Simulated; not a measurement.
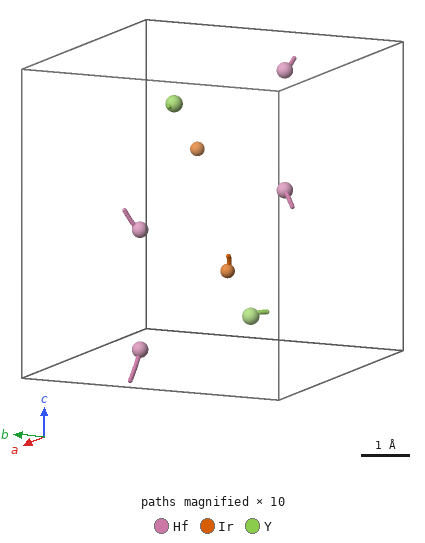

Molecular dynamics of an 8-atom cell of YHf$_{2}$Ir, 30 fs long. Dots mark each atom's position at evenly spaced times, in the colour of its element; spheres stand at the starting positions. The excursions are magnified 10 times. Seen from a free direction in the simulation cell.

Method: DFT, PAW plane waves, PBE. Run with plane-wave cutoff 420 eV; k-point mesh 4 × 3 × 2; Fermi-Dirac smearing 0.1 eV; constant energy (NVE); velocities drawn for 100 K; time step 1.5 fs.

The input:
```yaml
crystal:
  lattice:
    - [4.29334, 0.0, 0.0]
    - [2.14667, -5.222473, 0.0]
    - [0.0, 0.0, -6.880153]
  atoms:
    - { symbol: Hf, position: [0.356, 0.288, 0.944] }
    - { symbol: Hf, position: [0.644, 0.712, 0.444] }
    - { symbol: Hf, position: [0.644, 0.712, 0.056] }
    - { symbol: Hf, position: [0.356, 0.288, 0.556] }
    - { symbol: Ir, position: [0.791, 0.418, 0.75] }
    - { symbol: Ir, position: [0.209, 0.582, 0.25] }
    - { symbol: "Y", position: [0.072, 0.856, 0.75] }
    - { symbol: "Y", position: [0.928, 0.144, 0.25] }
kpoints:
  mp_grid: { grid: [4, 3, 2] }
magnetization:
  spin_polarized: false
scf:
  occupations: { method: fermi_dirac, width: 0.1 }
hamiltonian:
  pseudopotentials: { kind: paw }
  xc: pbe
basis:
  ecutwfc: 420
md:
  timestep: 1.5
  n_steps: 20
  ensemble: nve
  temperature: 100.0
  initial_velocities: maxwell_boltzmann
  seed: 25693
```

Command:
```bash
dft run input.yaml --threads 2 --pin off --max-ram 2560MiB --backend cpu --events-out ev --progress --plain --runs-dir out
```

**What do the traces tell about the motion?**

In the second half of the run the atoms are, in the root-mean-square, this far from where they began (common drift taken out): Hf 0.04 Å, Ir 0.04 Å, Y 0.02 Å. The run lasts only 30 fs, too short to tell vibration from diffusion. The total energy stays between −0.019 and 0 meV per atom of its start. A straight-line fit has a slope that amounts to −0.02 meV per atom over 30 fs (under 0.1 % of the mean kinetic energy), and the ripple about it is under 0.1 % of the kinetic energy's fluctuation. With a drift under 2 % and a ripple under 7 %, the integration is accurate.

Limits of the set-up: the k-point mesh may be coarse for a cell with partly filled bands.

The run took 4.1 min on 2 threads of Arm Neoverse N1, with other jobs on the host, peak memory 0.65 GiB.
